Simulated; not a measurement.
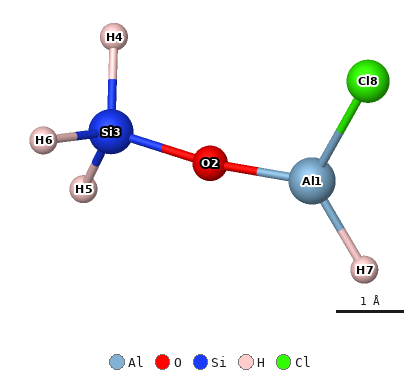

*The starting structure (ball-and-stick view, seen at a tilt; atoms are numbered from 1 in the order of the input). Sticks mark near contacts.*

Bond lengths as drawn: Al–Cl 2.10 Å, Al–H 1.57 Å, Al–O 1.69 Å, H–Si 1.49 Å and O–Si 1.65 Å.

Run report: AlSiH₄ClO, nudged elastic band

AlSiH₄ClO, computed with RKS r2SCAN/def2-SVP.

One setting was made poor on purpose. It belongs to a series of runs on one base structure; here: band between the two ends. Figures and captions count atoms from 1; the log counts them from 0 in places.

## Input file
```yaml
crystal:
  periodic: [false, false, false]
  atoms:
    - { symbol: Al, position_ang: [0.517093, 0.082545, -0.310078] }
    - { symbol: O, position_ang: [0.202839, -0.218997, 1.321168] }
    - { symbol: Si, position_ang: [-0.336521, -0.516277, 2.855711] }
    - { symbol: H, position_ang: [-1.433594, -1.528966, 2.83281] }
    - { symbol: H, position_ang: [0.782995, -1.038455, 3.693525] }
    - { symbol: H, position_ang: [-0.850927, 0.744422, 3.46813] }
    - { symbol: H, position_ang: [1.98643, 0.210946, -0.837691] }
    - { symbol: Cl, position_ang: [-1.104716, 0.284084, -1.629276] }
basis:
  gaussian: { orbitals: def2-SVP }
hamiltonian:
  xc: r2scan
neb:
  order_check: false
  images: 5
  f_tol: 0.03
  max_iterations: 60
  initial_path: linear
  final_atoms:
    - { symbol: Al, position_ang: [0.32675859, 0.2461663, -1.00626674] }
    - { symbol: O, position_ang: [0.81584147, -0.23645056, 0.9465857] }
    - { symbol: Si, position_ang: [-0.19500591, -0.43330195, 2.35455569] }
    - { symbol: H, position_ang: [-1.12806427, -1.56509417, 2.16305437] }
    - { symbol: H, position_ang: [0.81184892, -0.77345171, 3.40389591] }
    - { symbol: H, position_ang: [-0.86336798, 0.84329325, 2.68924283] }
    - { symbol: H, position_ang: [1.76419594, -0.37407118, 1.10261917] }
    - { symbol: Cl, position_ang: [-1.76860776, 0.31221202, -0.25938794] }
```

Machine: 2 threads of Intel Xeon (Granite Rapids), 32 GiB of memory available, shared host.

Run as:
```bash
dft run input.yaml --threads 2 --pin off --max-ram 3072MiB --backend cpu --events-out ev --progress --plain --runs-dir out
```

## What the program printed
```
Engine: dft, x86_64-unknown-linux-gnu
Functional definition: r2SCAN
  parameter k0 = 0.174
  parameter k1 = 0.065
  parameter a1 = 4.9479
  exchange = r2scan_x(k0 = k0, k1 = k1, a1 = a1)
  correlation = r2scan_c
959 factors; their error is unknown
mean field evaluation 1: about -29094.7696 eV, gradient 5.5e1 eV
mean field evaluation 2: about -29064.1001 eV, gradient 1.3e2 eV
mean field evaluation 4: about -29100.2388 eV, gradient 5.5e0 eV
mean field evaluation 8: about -29100.3181 eV, gradient 4.8e-2 eV
mean field evaluation 16: about -29100.2533 eV, gradient 2.9e-5 eV
mean field -29100.25331249 eV, -1069.4145843740 hartree, gradient 2.9e-5 eV, S^2 0.000000; 0 other end points of the search recorded, 0 dependent functions left out
the calculation of the forces begins
reference -29100.25332414 eV, -1069.4145848022 hartree; 28, 28 occupied and 60, 60 virtual orbitals, 959 factors
959 factors; their error is unknown
mean field evaluation 32: about -29098.3691 eV, gradient 9.0e-6 eV
mean field -29098.36912868 eV, -1069.3453418958 hartree, gradient 8.9e-6 eV, S^2 0.000000; 0 other end points of the search recorded, 0 dependent functions left out
[... from here on the field's lines of each further geometry are left out, up to the last ...]
NEB iter   1: max|band force component| = 6.420e0 eV/Å  barrier→ = 3.7297 eV  barrier← = 1.8455 eV  Δτ_max = 0.1969 Å  (184 SCF iters)
NEB iter   2: max|band force component| = 1.896e0 eV/Å  barrier→ = 3.0814 eV  barrier← = 1.1972 eV  Δτ_max = 0.1625 Å  (148 SCF iters)
NEB iter   3: max|band force component| = 2.552e0 eV/Å  barrier→ = 2.8146 eV  barrier← = 0.9304 eV  Δτ_max = 0.0806 Å  (148 SCF iters)
NEB iter   4: max|band force component| = 1.217e0 eV/Å  barrier→ = 2.6556 eV  barrier← = 0.7714 eV  Δτ_max = 0.1022 Å  (148 SCF iters)
NEB iter   5: max|band force component| = 1.164e0 eV/Å  barrier→ = 2.7258 eV  barrier← = 0.8416 eV  Δτ_max = 0.1354 Å  (145 SCF iters)
NEB iter   6: max|band force component| = 1.204e0 eV/Å  barrier→ = 2.9028 eV  barrier← = 1.0186 eV  CI = image 3  Δτ_max = 0.1600 Å  (147 SCF iters)
NEB iter   7: max|band force component| = 1.265e0 eV/Å  barrier→ = 3.0361 eV  barrier← = 1.1519 eV  CI = image 3  Δτ_max = 0.0795 Å  (149 SCF iters)
NEB iter   8: max|band force component| = 4.811e-1 eV/Å  barrier→ = 3.0206 eV  barrier← = 1.1364 eV  CI = image 3  Δτ_max = 0.1583 Å  (148 SCF iters)
NEB iter   9: max|band force component| = 3.589e-1 eV/Å  barrier→ = 3.0011 eV  barrier← = 1.1169 eV  CI = image 3  Δτ_max = 0.1569 Å  (145 SCF iters)
NEB iter  10: max|band force component| = 4.048e-1 eV/Å  barrier→ = 2.9977 eV  barrier← = 1.1135 eV  CI = image 3  Δτ_max = 0.0383 Å  (146 SCF iters)
NEB iter  11: max|band force component| = 2.707e-1 eV/Å  barrier→ = 2.9966 eV  barrier← = 1.1124 eV  CI = image 3  Δτ_max = 0.0162 Å  (137 SCF iters)
NEB iter  12: max|band force component| = 1.683e-1 eV/Å  barrier→ = 2.9960 eV  barrier← = 1.1118 eV  CI = image 3  Δτ_max = 0.0071 Å  (141 SCF iters)
the calculation of the forces begins
reference -29098.25504621 eV, -1069.3411494424 hartree; 28, 28 occupied and 60, 60 virtual orbitals, 959 factors
959 factors; their error is unknown
mean field evaluation 608: about -29097.0517 eV, gradient 9.5e0 eV
mean field -29097.25734607 eV, -1069.3044846386 hartree, gradient 7.2e-6 eV, S^2 0.000000; 1 other end points of the search recorded, 0 dependent functions left out
the calculation of the forces begins
reference -29097.25735754 eV, -1069.3044850600 hartree; 28, 28 occupied and 60, 60 virtual orbitals, 959 factors
NEB iter  13: max|band force component| = 2.918e-2 eV/Å  barrier→ = 2.9960 eV  barrier← = 1.1118 eV  CI = image 3  Δτ_max = 0.0000 Å  (259 SCF iters)
```

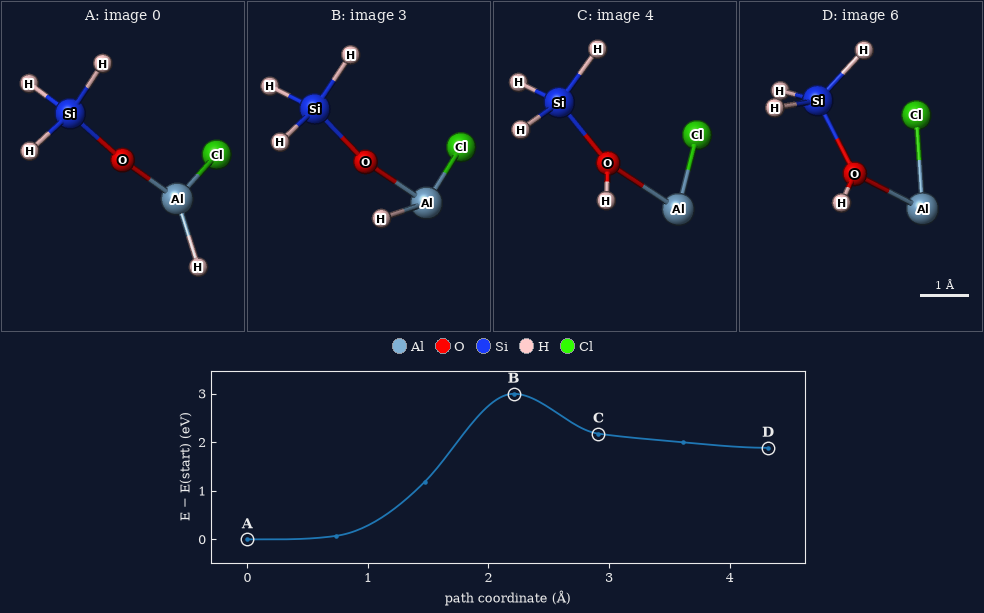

*Images of the last band (counted from 0; ball-and-stick, seen at a tilt) above the energy along the path; the line is a cubic interpolation that uses the forces.*

The highest image is number 3, 2.996 eV above the start and 1.112 eV above the end (the climbing image); the end lies 1.884 eV above the start. The path is 4.32 Å long. The band converged in 13 iterations.

```
Total energy: -29097.25735754 eV, -1069.3044850600 hartree
Atom 0 at     0.239870     0.222042    -0.751333 Å, force     0.000442    -0.000571    -0.005712 eV/Å
Atom 1 at     0.289395    -0.225141     1.042814 Å, force     0.002682     0.006458     0.012398 eV/Å
Atom 2 at    -0.054016    -0.529756     2.683679 Å, force     0.002379     0.000112    -0.004495 eV/Å
Atom 3 at    -1.040844    -1.639726     2.789766 Å, force    -0.000714    -0.001058    -0.001779 eV/Å
Atom 4 at     1.227297    -0.919219     3.332733 Å, force    -0.001821    -0.001121    -0.000599 eV/Å
Atom 5 at    -0.595108     0.700398     3.325452 Å, force     0.000731     0.000059     0.001914 eV/Å
Atom 6 at     1.443772    -0.122808     0.424061 Å, force    -0.004563    -0.001749    -0.001700 eV/Å
Atom 7 at    -1.746767     0.533511    -1.452872 Å, force     0.000863    -0.002130    -0.000027 eV/Å
Dipole moment:     0.165559    -0.106914     0.420421 e Å
this run last wrote the band of iteration 13 to [file]
```

## The last band as extended XYZ (Å, eV, eV/Å)
```
8
Properties=species:S:1:pos:R:3:forces:R:3 image=0 energy=-29100.25331
Al    0.5171    0.0825   -0.3101    0.0022   0.0001   0.0005
O     0.2028   -0.2190    1.3212   -0.0021  -0.0003   0.0023
Si   -0.3365   -0.5163    2.8557   -0.0014   0.0003  -0.0003
H    -1.4336   -1.5290    2.8328    0.0009   0.0004   0.0006
H     0.7830   -1.0385    3.6935    0.0003   0.0000  -0.0015
H    -0.8509    0.7444    3.4681    0.0005  -0.0005  -0.0003
H     1.9864    0.2109   -0.8377    0.0000   0.0001  -0.0008
Cl   -1.1047    0.2841   -1.6293   -0.0003  -0.0001  -0.0006
8
Properties=species:S:1:pos:R:3:forces:R:3 image=1 energy=-29100.18127
Al    0.3711    0.0964   -0.3442    0.0110  -0.0127   0.0984
O    -0.1259   -0.2510    1.2213   -0.1190  -0.0051   0.0572
Si   -0.2805   -0.5372    2.8318   -0.0552  -0.0183   0.0845
H    -1.2318   -1.6681    3.0167   -0.0364  -0.0225   0.1371
H     1.0384   -0.8962    3.4390   -0.0235  -0.0023   0.0099
H    -0.7966    0.6989    3.4869   -0.0353  -0.0282   0.1126
H     1.9229    0.0665   -0.5106    0.0835   0.0866  -0.4225
Cl   -1.1339    0.5101   -1.7466    0.1750   0.0026  -0.0774
8
Properties=species:S:1:pos:R:3:forces:R:3 image=2 energy=-29099.06609
Al    0.2747    0.1461   -0.4802   -0.1714  -0.2050   0.9317
O     0.0171   -0.2376    1.1397   -1.0118  -0.0113   0.2914
Si   -0.1534   -0.5300    2.7315   -0.1976  -0.0482   0.1958
H    -1.1193   -1.6535    2.8562   -0.0857  -0.1059   0.3270
H     1.1443   -0.9057    3.3784   -0.0406   0.0072  -0.0167
H    -0.6745    0.7130    3.3665   -0.0537  -0.0243   0.2536
H     1.7583   -0.0344   -0.0143    1.0001   0.3699  -1.7557
Cl   -1.4836    0.5214   -1.5836    0.5607   0.0177  -0.2271
8
Properties=species:S:1:pos:R:3:forces:R:3 image=3 energy=-29097.25735
Al    0.2399    0.2220   -0.7513    0.0004  -0.0006  -0.0057
O     0.2894   -0.2251    1.0428    0.0027   0.0065   0.0124
Si   -0.0540   -0.5298    2.6837    0.0024   0.0001  -0.0045
H    -1.0408   -1.6397    2.7898   -0.0007  -0.0011  -0.0018
H     1.2273   -0.9192    3.3327   -0.0018  -0.0011  -0.0006
H    -0.5951    0.7004    3.3255    0.0007   0.0001   0.0019
H     1.4438   -0.1228    0.4241   -0.0046  -0.0017  -0.0017
Cl   -1.7468    0.5335   -1.4529    0.0009  -0.0021   0.0000
8
Properties=species:S:1:pos:R:3:forces:R:3 image=4 energy=-29098.07812
Al    0.1904    0.3131   -1.0856   -0.0005   0.0459  -0.2068
O     0.4505   -0.2063    0.9746    0.1092  -0.0005  -0.0076
Si   -0.0094   -0.5226    2.6175    0.0124   0.0162  -0.0647
H    -1.0046   -1.6226    2.6509   -0.0040   0.0215  -0.0944
H     1.2493   -0.9291    3.3017   -0.0199   0.0007   0.0096
H    -0.5595    0.7108    3.2346   -0.0078   0.0186  -0.0688
H     1.4145   -0.2256    0.8185   -0.0045  -0.0680   0.2593
Cl   -1.9678    0.5015   -1.1179   -0.0849  -0.0344   0.1733
8
Properties=species:S:1:pos:R:3:forces:R:3 image=5 energy=-29098.25503
Al    0.1158    0.3332   -1.0848   -0.0112  -0.0002  -0.0024
O     0.6129   -0.1997    0.9103    0.0565  -0.0032  -0.0080
Si   -0.0378   -0.4993    2.4906   -0.0145   0.0126  -0.0471
H    -1.0408   -1.5872    2.4243   -0.0177   0.0162  -0.0760
H     1.1486   -0.9275    3.2867   -0.0426   0.0065   0.0056
H    -0.6068    0.7502    3.0509   -0.0251   0.0198  -0.0656
H     1.5801   -0.2783    0.8782    0.0574  -0.0157   0.0241
Cl   -2.0084    0.4279   -0.5619   -0.0027  -0.0361   0.1694
8
Properties=species:S:1:pos:R:3:forces:R:3 image=6 energy=-29098.36913
Al    0.0713    0.3523   -1.0064    0.0013   0.0000  -0.0011
O     0.7603   -0.2201    0.8600   -0.0018  -0.0051   0.0212
Si   -0.0970   -0.4738    2.3579    0.0056   0.0051  -0.0170
H    -1.0572   -1.5903    2.2176    0.0036  -0.0026  -0.0011
H     1.0121   -0.8665    3.2777   -0.0059   0.0009   0.0010
H    -0.7123    0.7905    2.8177    0.0047   0.0002   0.0008
H     1.7183   -0.3702    0.9076   -0.0043   0.0014  -0.0050
Cl   -1.9319    0.3973   -0.0378   -0.0033   0.0000   0.0011
```

## Summary

```tsv
quantity	value
outcome	converged
highest image above the start	2.996 eV
highest image above the end	1.112 eV
wall time	97 s (CPU time 3.1 min)
peak memory	0.17 GiB
```

## Remarks

A deliberately poor setting: straight start. Whether the highest image is a saddle point, and of what order, was not checked.
